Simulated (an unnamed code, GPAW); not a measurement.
## 2H-NbOSe under honeycomb BP, AB: dipole along the normal against field, fitted and tested on a withheld row

System: 2H-NbOSe under honeycomb BP, AB, 1 Se, 1 Nb, 1 O, 1 P and 1 B in the cell. Cell as run: a = 3.202, b = 3.202, c = 23.786 Å, angles 90.0, 90.0, 120.0°, 5 atoms.

Method: unnamed-code plane waves; layer without images along its normal, relaxation of atoms and in-plane cell, with D3(BJ) dispersion; induced dipole against applied field (GPAW 26.7.0 and the unnamed code). Settings shared by all rows: cutoff 500 eV. The cell holds an odd number of electrons, so without spin polarisation it must come out metallic and without a moment, whatever its true state. The layer's cell and atoms come from the relaxation; spin-orbit coupling and temperature are left out.

Computed values, one withheld:

| field (V/Å) | dipole along the normal (e·Å) |
| --- | --- |
| -0.2 | -0.0723 |
| -0.1 | -0.0337 |
| -0.05 | -0.0142 |
| 0 | 0.0062 |
| 0.05 | 0.0249 |
| 0.1 | 0.0445 |
| 0.2 | 0.0839 |
| 0.3 | ? |

What dipole along the normal should the row at field = 0.3 V/Å hold? Fit a suitable law to the other rows.

**Law.** In a weak field the induced dipole is proportional to the field, so the points should lie on a straight line whose intercept is the permanent dipole. In symbols, p = c0 + c1 F, with dipole along the normal in e·Å.

**Fit.** Least squares on 7 rows: the means are -3.9651e-18 for F and 0.00561429 for the value; the sums about the means are Sxx = 0.105 and Sxy = 0.041015. So c1 = Sxy/Sxx = 0.390619 and c0 = 0.00561429 − c1 × (-3.9651e-18) = 0.0056143.

| field (V/Å) | computed | fit | computed − fit |
| --- | --- | --- | --- |
| -0.2 | -0.0723 | -0.07251 | 0.00021 |
| -0.1 | -0.0337 | -0.03345 | -0.00025 |
| -0.05 | -0.0142 | -0.01392 | -0.00028 |
| 0 | 0.0062 | 0.00561 | 0.00059 |
| 0.05 | 0.0249 | 0.02515 | -0.00025 |
| 0.1 | 0.0445 | 0.04468 | -0.00018 |
| 0.2 | 0.0839 | 0.08374 | 0.00016 |

The slope, 0.391 e Å²/V, is the response of the cell; times 14.40 eV Å it is a polarisability volume α of 5.62 Å³. Over the cell's area of 8.877 Å², 4πα/A = 7.96 Å, which in a slab model is d (1 − 1/ε).

**Prediction.** At field = 0.3 V/Å the law predicts 0.12280 e·Å. The computed value is 0.1233 e·Å, 0.00050 above the prediction (0.4 % of it). The row lies beyond the fitted rows, so this is an extrapolation. The miss is 1.6 times the rms residual of the fit, 0.00030.

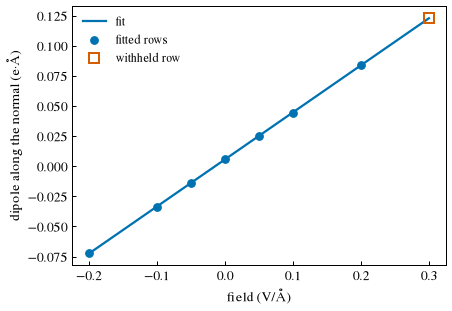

The rows, the fitted law and the withheld row.

Wall times in the study that this comes from, which may hold more runs than are used here (GPAW, whole script, PBE, NbBPSeO, 5 atoms, k-mesh 12×12, cutoff 500 eV): 8 runs, 76 s to 5.2 min each, on 1 thread of Arm Neoverse V1, shared host.

[Hosts, paths, dates, database ids (printed as entryN), source tags and the programs' standing remarks are cut or masked in the printed files.]
